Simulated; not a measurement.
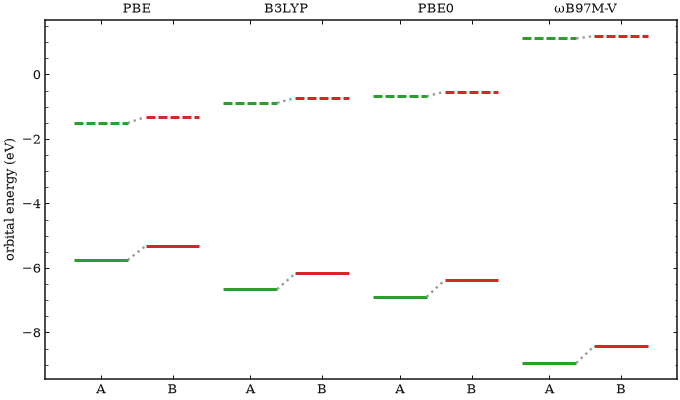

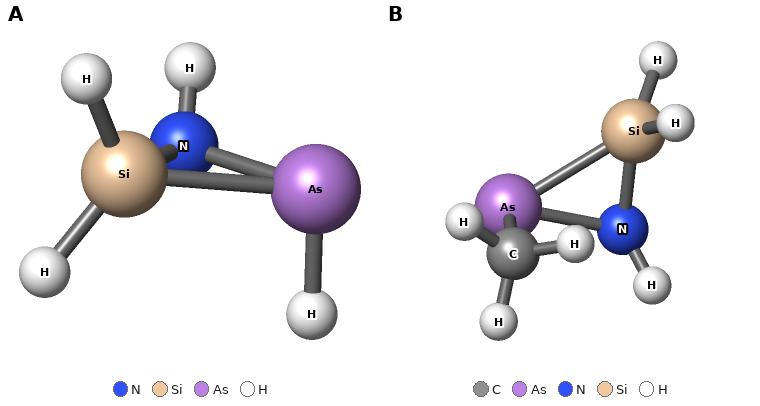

One change: A, SiAsNH₄ (SMILES N1[SiH2][AsH]1), becomes B, CH₆AsNSi (SMILES C[As]1N[SiH2]1). H on As is replaced by CH₃. HOMO (solid) and LUMO (dashed) computed in def2-TZVPP at PBE0-D4/def2-TZVP geometries, both minima by their frequencies, gas phase. Empty levels above zero depend strongly on the basis.

What does the change do to HOMO and LUMO?

Answer. PBE: the HOMO rises by 0.43 eV, the LUMO rises by 0.19 eV, and the separation goes from 4.24 to 4.00 eV. B3LYP: the HOMO rises by 0.49 eV, the LUMO rises by 0.15 eV, and the separation goes from 5.78 to 5.44 eV. PBE0: the HOMO rises by 0.52 eV, the LUMO rises by 0.14 eV, and the separation goes from 6.22 to 5.84 eV. ωB97M-V: the HOMO rises by 0.53 eV, the LUMO rises by 0.07 eV, and the separation goes from 10.06 to 9.61 eV.

Do the functionals agree on the effect?

Answer. They agree on the direction for both levels; the HOMO shift lies between 0.43 and 0.53 eV and the LUMO shift between 0.07 and 0.19 eV, while the separations themselves differ by up to 5.8 eV between functionals.
